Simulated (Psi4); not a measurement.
# CH3BCl (SMILES C[B]Cl) at UBLYP/aug-cc-pVDZ

Aim: the vertical ionisation energy of CH3BCl at UBLYP/aug-cc-pVDZ, from 2 runs. 

The calculation is run with Psi4 1.11.

1 further run of the same task is left out (set aside as unsound or not needed).

### 1 The structure to begin with

CH3BCl has 6 atoms, charge 0, and is taken as a doublet. SMILES: `C[B]Cl`. Geometry: relaxed at PBE0-D4/def2-TZVP.

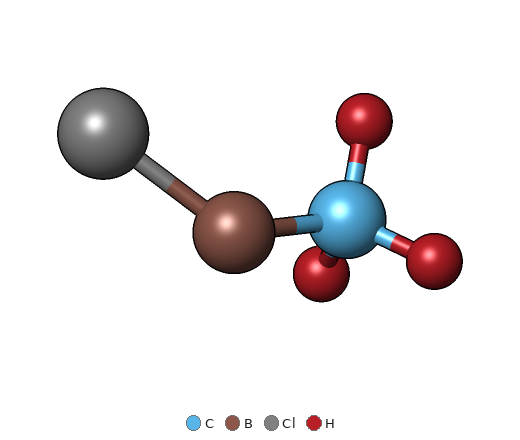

Viewed from a chosen angle; carbon blue, boron brown, chlorine grey, hydrogen red.

### 2 Energy and forces at UBLYP/aug-cc-pVDZ

Input file input.inp:

```
memory 2.2 GB

molecule m {
  0 2
  C     -0.54783160     0.61453894    -0.59035044
  B      0.36906351    -2.00216483     0.31690707
  Cl     2.77374001    -2.56190171     2.45248656
  H     -2.02862099     1.21263725     0.73831600
  H      0.93390265     2.05753380    -0.54745366
  H     -1.42107405     0.55822510    -2.45739985
  units bohr
  symmetry c1
}

set {
  basis                aug-cc-pVDZ
  reference            uks
  puream               true
  e_convergence        1e-09
  d_convergence        1e-08
  scf_type             pk
  dft_radial_points    99
  dft_spherical_points 590
  maxiter              100
}

energy_value, wavefunction = gradient("blyp", return_wfn=True)
oeprop(wavefunction, "WIBERG_LOWDIN_INDICES", "DIPOLE", "MAYER_INDICES")
```

On the command line:

```sh
$ psi4 -n 1 input.inp input.out
```

input.out:

```text
Psi4 1.11 release

gradient() will perform analytic gradient computation.

   => Loading Basis Set <=

    Name: AUG-CC-PVDZ
    Role: ORBITAL
    Keyword: BASIS

         ---------------------------------------------------------
                                   SCF
                              UKS Reference
                        1 Threads,   2098 MiB Core
         ---------------------------------------------------------

  ==> Geometry <==

    Molecular point group: c1
    Full point group: C1

    Geometry (in Bohr), charge = 0, multiplicity = 2:

       Center              X                  Y                   Z               Mass
    ------------   -----------------  -----------------  -----------------  -----------------
         C           -2.055138473426     2.260337282739    -1.899841437150    12.000000000000
         B           -1.138243363426    -0.356366487261    -0.992583927150    11.009305360000
         CL           1.266433136574    -0.916103367261     1.142995562850    34.968852682000
         H           -3.535927863426     2.858435592739    -0.571174997150     1.007825032230
         H           -0.573404223426     3.703332142739    -1.856944657150     1.007825032230
         H           -2.928380923426     2.204023442739    -3.766890847150     1.007825032230

  Running in c1 symmetry.

  Rotational constants: A =      2.15932  B =      0.16854  C =      0.16094 [cm^-1]
  Rotational constants: A =  64734.89440  B =   5052.57709  C =   4824.82611 [MHz]
  Nuclear repulsion =   76.029351733043185

  Charge       = 0
  Multiplicity = 2
  Electrons    = 31
  Nalpha       = 16
  Nbeta        = 15

  ==> Algorithm <==

  SCF Algorithm Type is PK.
  DIIS enabled.
  MOM disabled.
  Fractional occupation disabled.
  Guess Type is SAD.
  Energy threshold   = 1.00e-09
  Density threshold  = 1.00e-08
  Integral threshold = 1.00e-12

  ==> Primary Basis <==

  Basis Set: AUG-CC-PVDZ
    Blend: AUG-CC-PVDZ
    Number of shells: 44
    Number of basis functions: 100
    Number of Cartesian functions: 106
    Spherical Harmonics?: true
    Max angular momentum: 2

  ==> DFT Potential <==

   => LibXC <=

    Version 7.1.2

   => Composite Functional: BLYP <=

    BLYP GGA Exchange-Correlation Functional

    Deriv               =              1
    GGA                 =           TRUE
    Meta                =          FALSE

    Exchange Hybrid     =          FALSE
    MP2 Hybrid          =          FALSE

   => Exchange Functionals <=

    1.0000     XC_GGA_X_B88

   => Correlation Functionals <=

    1.0000     XC_GGA_C_LYP

   => LibXC Density Thresholds  <==

    XC_GGA_C_LYP:  1.00E-14
    XC_GGA_X_B88:  1.00E-15

   => Molecular Quadrature <=

    Radial Scheme          =       TREUTLER
    Pruning Scheme         =           NONE
    Nuclear Scheme         =       TREUTLER

    Blocking Scheme        =         OCTREE
    BS radius alpha        =              1
    Pruning alpha          =              1
    Radial Points          =             99
    Spherical Points       =            590
    Total Points           =         337719
    Total Blocks           =           2518
    Max Points             =            256
    Max Functions          =            100
    Weights Tolerance      =       1.00E-15

  ==> Integral Setup <==

  Using in-core PK algorithm.
   Calculation information:
      Number of atoms:                   6
      Number of AO shells:              44
      Number of primitives:            124
      Number of atomic orbitals:       106
      Number of basis functions:       100

      Integral cutoff                 1.00e-12
      Number of threads:                 1

  Performing in-core PK
  Using 25507550 doubles for integral storage.
  We computed 489875 shell quartets total.
  Whereas there are 490545 unique shell quartets.

  ==> DiskJK: Disk-Based J/K Matrices <==

    J tasked:                  Yes
    K tasked:                   No
    wK tasked:                  No
    Memory [MiB]:              762
    Schwarz Cutoff:          1E-12

  Cached 50.0% of DFT collocation blocks in 0.467 [GiB].

  Minimum eigenvalue in the overlap matrix is 4.2668851335E-04.
  Reciprocal condition number of the overlap matrix is 4.5036649313E-05.
    Using symmetric orthogonalization.

  ==> Pre-Iterations <==

  SCF Guess: Superposition of Atomic Densities via on-the-fly atomic UHF (no occupation information).

   -------------------------
    Irrep   Nso     Nmo
   -------------------------
     A        100     100
   -------------------------
    Total     100     100
   -------------------------

  ==> Iterations <==

                        Total Energy        Delta E     RMS |[F,P]|

   @UKS iter SAD:  -524.46200864210505   -5.24462e+02   0.00000e+00
   @UKS iter   1:  -524.35938809261518    1.02621e-01   9.80456e-03 ADIIS/DIIS
   @UKS iter   2:  -522.61719526621687    1.74219e+00   1.64322e-02 ADIIS/DIIS
   @UKS iter   3:  -524.86054998343093   -2.24335e+00   2.30653e-03 ADIIS/DIIS
   @UKS iter   4:  -524.86321576182183   -2.66578e-03   2.28609e-03 ADIIS/DIIS
   @UKS iter   5:  -524.89593286466743   -3.27171e-02   1.72997e-04 ADIIS/DIIS
   @UKS iter   6:  -524.89611819183381   -1.85327e-04   6.88615e-05 DIIS
   @UKS iter   7:  -524.89614853363719   -3.03418e-05   1.28532e-05 DIIS
   @UKS iter   8:  -524.89614967897887   -1.14534e-06   1.97619e-06 DIIS
   @UKS iter   9:  -524.89614970167952   -2.27006e-08   1.14926e-06 DIIS
   @UKS iter  10:  -524.89614971121409   -9.53457e-09   2.13395e-07 DIIS
   @UKS iter  11:  -524.89614971151184   -2.97746e-10   6.14211e-08 DIIS
   @UKS iter  12:  -524.89614971154049   -2.86491e-11   1.23038e-08 DIIS
   @UKS iter  13:  -524.89614971154117   -6.82121e-13   4.58490e-09 DIIS
  Energy and wave function converged.
[... 8 lines left out ...]
   @Spin Contamination Metric:   1.790026563E-03
   @S^2 Expected:                7.500000000E-01
   @S^2 Observed:                7.517900266E-01
   @S   Expected:                5.000000000E-01
   @S   Observed:                5.000000000E-01
[... 38 lines left out ...]
    Final Occupation by Irrep:
[... 6 lines left out ...]
  @UKS Final Energy:  -524.89614971154117
[... 3 lines left out ...]
    Nuclear Repulsion Energy =             76.0293517330431854
    One-Electron Energy =                -871.8061509400818068
    Two-Electron Energy =                 309.6547170613836784
    DFT Exchange-Correlation Energy =     -38.7740675658862486
    Empirical Dispersion Energy =           0.0000000000000000
    VV10 Nonlocal Energy =                  0.0000000000000000
    Total Energy =                       -524.8961497115411703
[... 23 lines left out ...]
 Dipole X            :          3.3685639           -3.5303973           -0.1618334
 Dipole Y            :         -4.4961997            4.9722252            0.4760255
 Dipole Z            :          2.9954829           -3.1260542           -0.1305713
[... 92 lines left out ...]
    Weights Tolerance      =       1.00E-15
[... 11 lines left out ...]
	total time  =         11 seconds =       0.18 minutes

Properties will be evaluated at   0.000000,   0.000000,   0.000000 [a0]
OEProp: No title given, name of density matrix used for the following properties is 'SCF alpha density'

 Multipole Moments:

 ------------------------------------------------------------------------------------
     Multipole            Electronic (a.u.)      Nuclear  (a.u.)        Total (a.u.)
 ------------------------------------------------------------------------------------

 L = 1.  Multiply by 2.5417464519 to convert [e a0] to [Debye]
 Dipole X            :          3.3685639           -3.5303973           -0.1618334
 Dipole Y            :         -4.4961997            4.9722252            0.4760255
 Dipole Z            :          2.9954829           -3.1260542           -0.1305713
 Magnitude           :                                                    0.5194605

 ------------------------------------------------------------------------------------

  Mayer Bond Indices:

  Total Bond Index:
  Irrep: 1 Size: 6 x 6

                 1                   2                   3                   4                   5

    1     0.00000000000000     0.97036731148090     0.02652604400595     0.78394705859255     0.77277954020475
    2     0.97036731148090     0.00000000000000     1.33033131362911     0.02950564050994    -0.05161039209396
    3     0.02652604400595     1.33033131362911     0.00000000000000     0.00159229052092     0.02224322756266
    4     0.78394705859255     0.02950564050994     0.00159229052092     0.00000000000000    -0.04328571459207
    5     0.77277954020475    -0.05161039209396     0.02224322756266    -0.04328571459207     0.00000000000000
    6     0.76905895662170    -0.09323431696207     0.01115273535435    -0.04902113316231    -0.10121088403131

                 6

    1     0.76905895662170
    2    -0.09323431696207
    3     0.01115273535435
    4    -0.04902113316231
    5    -0.10121088403131
    6     0.00000000000000

  Alpha Contribution:
  Irrep: 1 Size: 6 x 6

                 1                   2                   3                   4                   5

    1     0.00000000000000     0.47937475260533     0.01122931946696     0.39215175790961     0.38288120132223
    2     0.47937475260533     0.00000000000000     0.61907571000565     0.01918373831063    -0.03694476495450
    3     0.01122931946696     0.61907571000565     0.00000000000000     0.00339135980836     0.01973837670092
    4     0.39215175790961     0.01918373831063     0.00339135980836     0.00000000000000    -0.01941907822829
    5     0.38288120132223    -0.03694476495450     0.01973837670092    -0.01941907822829     0.00000000000000
    6     0.38638520923413    -0.04692203179162     0.00246957784702    -0.02443279008806    -0.05511448338194

                 6

    1     0.38638520923413
    2    -0.04692203179162
    3     0.00246957784702
    4    -0.02443279008806
    5    -0.05511448338194
    6     0.00000000000000

  Beta Contribution:
  Irrep: 1 Size: 6 x 6

                 1                   2                   3                   4                   5

    1     0.00000000000000     0.49099255887558     0.01529672453899     0.39179530068294     0.38989833888252
    2     0.49099255887558     0.00000000000000     0.71125560362346     0.01032190219931    -0.01466562713947
    3     0.01529672453899     0.71125560362346     0.00000000000000    -0.00179906928744     0.00250485086174
    4     0.39179530068294     0.01032190219931    -0.00179906928744     0.00000000000000    -0.02386663636379
    5     0.38989833888252    -0.01466562713947     0.00250485086174    -0.02386663636379     0.00000000000000
    6     0.38267374738757    -0.04631228517045     0.00868315750733    -0.02458834307425    -0.04609640064937

                 6

    1     0.38267374738757
    2    -0.04631228517045
    3     0.00868315750733
    4    -0.02458834307425
    5    -0.04609640064937
    6     0.00000000000000

  Atomic Valences:

 #  #
 Irrep: 1
      1:    3.322678910905863
      2:    2.185359556563919
      3:    1.391845611072991
      4:    0.722738141869030
      5:    0.598915777050061
      6:    0.536745357820362

  Wiberg Bond Indices using Orthogonal Lowdin Orbitals:

  Total Bond Index:
  Irrep: 1 Size: 6 x 6

                 1                   2                   3                   4                   5

    1     0.00000000000000     1.40362666947475     0.33846954515582     0.91323118328330     0.92432700332150
    2     1.40362666947475     0.00000000000000     2.40481224779980     0.25450075325826     0.23467099312688
    3     0.33846954515582     2.40481224779980     0.00000000000000     0.03327720803434     0.04008711355458
    4     0.91323118328330     0.25450075325826     0.03327720803434     0.00000000000000     0.16406876762645
    5     0.92432700332150     0.23467099312688     0.04008711355458     0.16406876762645     0.00000000000000
    6     0.93563922210107     0.23405345433921     0.02948075651974     0.16738201233026     0.16360039113073

                 6

    1     0.93563922210107
    2     0.23405345433921
    3     0.02948075651974
    4     0.16738201233026
    5     0.16360039113073
    6     0.00000000000000

  Alpha Contribution:
  Irrep: 1 Size: 6 x 6

                 1                   2                   3                   4                   5

    1     0.00000000000000     0.79423107022021     0.17614559947513     0.45663149883548     0.47080631616612
    2     0.79423107022021     0.00000000000000     1.24712060957911     0.13398796095821     0.12420382928992
    3     0.17614559947513     1.24712060957911     0.00000000000000     0.01884597697434     0.02208848281078
    4     0.45663149883548     0.13398796095821     0.01884597697434     0.00000000000000     0.08257693402115
    5     0.47080631616612     0.12420382928992     0.02208848281078     0.08257693402115     0.00000000000000
    6     0.46871389545466     0.12556836541401     0.01626257983680     0.08361318901926     0.08255427766823

                 6

    1     0.46871389545466
    2     0.12556836541401
    3     0.01626257983680
    4     0.08361318901926
    5     0.08255427766823
    6     0.00000000000000

  Beta Contribution:
  Irrep: 1 Size: 6 x 6

                 1                   2                   3                   4                   5

    1     0.00000000000000     0.60939559925454     0.16232394568069     0.45659968444781     0.45352068715538
    2     0.60939559925454     0.00000000000000     1.15769163822069     0.12051279230004     0.11046716383696
    3     0.16232394568069     1.15769163822069     0.00000000000000     0.01443123106000     0.01799863074380
    4     0.45659968444781     0.12051279230004     0.01443123106000     0.00000000000000     0.08149183360530
    5     0.45352068715538     0.11046716383696     0.01799863074380     0.08149183360530     0.00000000000000
    6     0.46692532664641     0.10848508892520     0.01321817668295     0.08376882331100     0.08104611346250

                 6

    1     0.46692532664641
    2     0.10848508892520
    3     0.01321817668295
    4     0.08376882331100
    5     0.08104611346250
    6     0.00000000000000

  Atomic Valences:

 #  #
 Irrep: 1
      1:    4.515293623336426
      2:    4.531664117998886
      3:    2.846126871064279
      4:    1.532459924532598
      5:    1.526754268760135
      6:    1.530155836421007

    Psi4 run time: 0:00:42.57
```

It took 44 s on 1 thread of AMD EPYC 7R43 (Zen 3), shared host; peak memory 0.98 GiB.

(Part 1 of 2 ends here.)
